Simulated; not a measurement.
# One shape, several levels: C6H4F2 (1,2-difluorobenzene)

Aim: a comparison of 3 runs (B3LYP/6-31G*, CAM-B3LYP/6-31G*, revPBE/6-31G*) of C6H4F2 (1,2-difluorobenzene). 

Program for the calculation: unnamed code.

44 further runs of the same task are left out: 44 set aside as unsound or not needed. Runs told in other sessions of the task aren't counted.

### Step 1. Starting point

C6H4F2 has 12 atoms, charge 0, and is taken as a singlet. As SMILES, `Fc1ccccc1F`. One bond was lengthened or shortened from a relaxed shape.

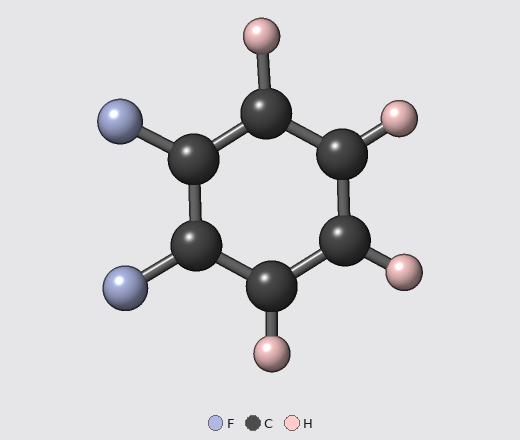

Viewed from a chosen angle; fluorine light blue, carbon dark grey, hydrogen pink.

### Step 2. A single-point energy at B3LYP/6-31G(d) (spherical functions) (run 1)

Contents of molecule.yaml:

```yaml
crystal:
  periodic: [false, false, false]
  atoms:
    - symbol: F
      position_ang: [0.419402, -1.331528, 2.184314]
    - symbol: C
      position_ang: [0.170812, -0.680338, 1.049234]
    - symbol: C
      position_ang: [0.848742, 0.482572, 0.747994]
    - symbol: C
      position_ang: [0.572292, 1.142892, -0.440666]
    - symbol: C
      position_ang: [-0.376478, 0.637102, -1.315496]
    - symbol: C
      position_ang: [-1.056138, -0.533028, -1.008586]
    - symbol: C
      position_ang: [-0.778198, -1.186368, 0.174034]
    - symbol: F
      position_ang: [-1.417978, -2.311138, 0.489994]
    - symbol: H
      position_ang: [1.695040, 0.909930, 1.555870]
    - symbol: H
      position_ang: [1.102962, 2.056122, -0.679846]
    - symbol: H
      position_ang: [-0.592508, 1.152172, -2.243316]
    - symbol: H
      position_ang: [-1.802328, -0.951608, -1.672776]
basis:
  gaussian:
    orbitals: 6-31G_st_-spherical.json
hamiltonian:
  xc: {name: B3LYP}
accuracy: high
output: {orbitals: {seedname: orbitals}}
```

The basis set 6-31G* is read from a file made from the Basis Set Exchange's data (not shown).

Command:

```bash
dft run molecule.yaml --threads 1 --pin off --max-ram 3480MiB --events-out events.jsonl --progress --plain --runs-dir runs
```

Output:

```text
Warning: RAYON_NUM_THREADS=1 ignored (pool sized by the plan → 1); use --threads N
Functional definition: B3LYP
  name "B3LYP"
  parameter a0 = 0.2
  parameter ax = 0.72
  parameter ac = 0.81
  exchange = (1 - a0 - ax)*slater_x + ax*b88_x + a0*exact_x
  correlation = (1 - ac)*vwn_rpa_c + ac*lyp_c
2911 factors; integrals over basis functions are off by at most 1.3e-8 eV
mean field evaluation 1: about -11713.4268 eV, gradient 4.9e1 eV
mean field evaluation 2: about -11710.1682 eV, gradient 6.0e1 eV
mean field evaluation 4: about -11719.3393 eV, gradient 3.1e0 eV
mean field evaluation 8: about -11719.6496 eV, gradient 6.5e-1 eV
mean field evaluation 16: about -11719.6503 eV, gradient 2.0e-4 eV
mean field -11719.65032422 eV, -430.6892055509 hartree, gradient 5.2e-8 eV, S^2 0.000000; 0 other end points of the search recorded, 0 dependent functions left out
reference -11719.65035916 eV, -430.6892068347 hartree; 29, 29 occupied and 91, 91 virtual orbitals, 2911 factors
Total energy: -11719.65035916 eV, -430.6892068347 hartree
```

It took 9 s on 1 thread of Intel Xeon 6975P-C (Granite Rapids), shared host; peak memory 0.55 GiB.

### Step 3. The energy at CAM-B3LYP/6-31G(d) (spherical functions) (run 2)

Contents of job.yaml:

```yaml
crystal:
  periodic: [false, false, false]
  atoms:
    - {symbol: F, position_ang: [0.419402, -1.331528, 2.184314]}
    - {symbol: C, position_ang: [0.170812, -0.680338, 1.049234]}
    - {symbol: C, position_ang: [0.848742, 0.482572, 0.747994]}
    - {symbol: C, position_ang: [0.572292, 1.142892, -0.440666]}
    - {symbol: C, position_ang: [-0.376478, 0.637102, -1.315496]}
    - {symbol: C, position_ang: [-1.056138, -0.533028, -1.008586]}
    - {symbol: C, position_ang: [-0.778198, -1.186368, 0.174034]}
    - {symbol: F, position_ang: [-1.417978, -2.311138, 0.489994]}
    - {symbol: H, position_ang: [1.695040, 0.909930, 1.555870]}
    - {symbol: H, position_ang: [1.102962, 2.056122, -0.679846]}
    - {symbol: H, position_ang: [-0.592508, 1.152172, -2.243316]}
    - {symbol: H, position_ang: [-1.802328, -0.951608, -1.672776]}
basis:
  gaussian:
    orbitals: 6-31G_st_-spherical.json
hamiltonian:
  xc: {name: CAM-B3LYP}
output: {orbitals: {seedname: orbitals}}
accuracy: high
```

The basis set 6-31G* is read from a file made from the Basis Set Exchange's data (not shown).

Command:

```bash
dft run job.yaml --threads 1 --pin off --max-ram 3480MiB --events-out events.jsonl --progress --plain --runs-dir runs
```

Output:

```text
Warning: RAYON_NUM_THREADS=1 ignored (pool sized by the plan → 1); use --threads N
Functional definition: CAM-B3LYP
  name "CAM-B3LYP"
  parameter alpha = 0.19
  parameter beta = 0.46
  parameter omega = 0.33/bohr
  parameter ac = 0.81
  exchange = (1 - alpha - beta)*b88_x + beta*b88_x_sr(omega) + alpha*exact_x + beta*exact_x_lr(omega)
  correlation = (1 - ac)*vwn5_c + ac*lyp_c
2911 factors; integrals over basis functions are off by at most 1.3e-8 eV
491 factors; integrals over basis functions are off by at most 1.9e-9 eV
mean field evaluation 1: about -11710.6809 eV, gradient 4.1e1 eV
mean field evaluation 2: about -11711.3106 eV, gradient 3.8e1 eV
mean field evaluation 4: about -11714.5009 eV, gradient 2.0e0 eV
mean field evaluation 8: about -11714.7818 eV, gradient 3.2e-1 eV
mean field evaluation 16: about -11714.7820 eV, gradient 4.5e-4 eV
mean field -11714.78204241 eV, -430.5102994939 hartree, gradient 7.9e-8 eV, S^2 0.000000; 0 other end points of the search recorded, 0 dependent functions left out
reference -11714.78205933 eV, -430.5103001159 hartree; 29, 29 occupied and 91, 91 virtual orbitals, 2911 factors
Total energy: -11714.78205933 eV, -430.5103001159 hartree
```

Run time: 10 s. Hardware: 1 thread of Intel Xeon 6975P-C (Granite Rapids), shared host; peak memory 0.62 GiB.

### Step 4. A single-point energy at revPBE/6-31G(d) (spherical functions) (run 3)

Contents of molecule.yaml:

```yaml
crystal:
  periodic: [false, false, false]
  atoms:
    - {symbol: F, position_ang: [0.419402, -1.331528, 2.184314]}
    - {symbol: C, position_ang: [0.170812, -0.680338, 1.049234]}
    - {symbol: C, position_ang: [0.848742, 0.482572, 0.747994]}
    - {symbol: C, position_ang: [0.572292, 1.142892, -0.440666]}
    - {symbol: C, position_ang: [-0.376478, 0.637102, -1.315496]}
    - {symbol: C, position_ang: [-1.056138, -0.533028, -1.008586]}
    - {symbol: C, position_ang: [-0.778198, -1.186368, 0.174034]}
    - {symbol: F, position_ang: [-1.417978, -2.311138, 0.489994]}
    - {symbol: H, position_ang: [1.695040, 0.909930, 1.555870]}
    - {symbol: H, position_ang: [1.102962, 2.056122, -0.679846]}
    - {symbol: H, position_ang: [-0.592508, 1.152172, -2.243316]}
    - {symbol: H, position_ang: [-1.802328, -0.951608, -1.672776]}
basis:
  gaussian:
    orbitals: 6-31G_st_-spherical.json
hamiltonian:
  xc: {name: revPBE}
accuracy: high
output:
  orbitals: {seedname: orbitals}
```

The basis set 6-31G* is read from a file made from the Basis Set Exchange's data (not shown).

Command:

```bash
dft run molecule.yaml --threads 1 --pin off --max-ram 3480MiB --events-out events.jsonl --progress --plain --runs-dir runs
```

Output:

```text
Warning: RAYON_NUM_THREADS=1 ignored (pool sized by the plan → 1); use --threads N
Functional definition: revPBE
  name "revPBE"
  parameter kappa = 1.245
  parameter beta = 0.06672455060314922
  exchange = pbe_x(kappa = kappa, mu = beta*pi^2/3)
  correlation = pbe_c(beta = beta)
2911 factors; integrals over basis functions are off by at most 1.3e-8 eV
mean field evaluation 1: about -11708.2566 eV, gradient 5.6e1 eV
mean field evaluation 2: about -11696.0649 eV, gradient 8.6e1 eV
mean field evaluation 4: about -11716.1387 eV, gradient 6.4e0 eV
mean field evaluation 8: about -11716.2282 eV, gradient 1.7e-1 eV
mean field evaluation 16: about -11716.2283 eV, gradient 7.7e-5 eV
mean field -11716.22829604 eV, -430.5634483347 hartree, gradient 4.3e-8 eV, S^2 0.000000; 0 other end points of the search recorded, 0 dependent functions left out
reference -11716.22829886 eV, -430.5634484384 hartree; 29, 29 occupied and 91, 91 virtual orbitals, 2911 factors
Total energy: -11716.22829886 eV, -430.5634484384 hartree
```

It took 7.8 s on 1 thread of Intel Xeon 6975P-C (Granite Rapids), shared host; peak memory 0.43 GiB.

### Step 5. All runs side by side

```csv
run,level,energy (Eh),HOMO energy (eV),LUMO energy (eV),HOMO–LUMO gap (eV),wall time
1,B3LYP/6-31G* (spherical functions),-430.689207,-6.70,-0.28,6.43,9 s
2,CAM-B3LYP/6-31G* (spherical functions),-430.510300,-8.17,1.04,9.21,10 s
3,revPBE/6-31G* (spherical functions),-430.563448,-5.71,-0.90,4.81,7.8 s
```

### Step 6. Summary of results

```
            quantity          value
 run 3: total energy  -430.56345 Eh
  run 3: HOMO energy       -5.71 eV
  run 3: LUMO energy       -0.90 eV
run 3: HOMO–LUMO gap        4.81 eV
```

In words: The HOMO–LUMO gap runs from 4.81 eV (revPBE/6-31G*) to 9.21 eV (CAM-B3LYP/6-31G*). Totals of different functionals can't be ranked against each other. All runs together took 27 s, the longest 10 s.
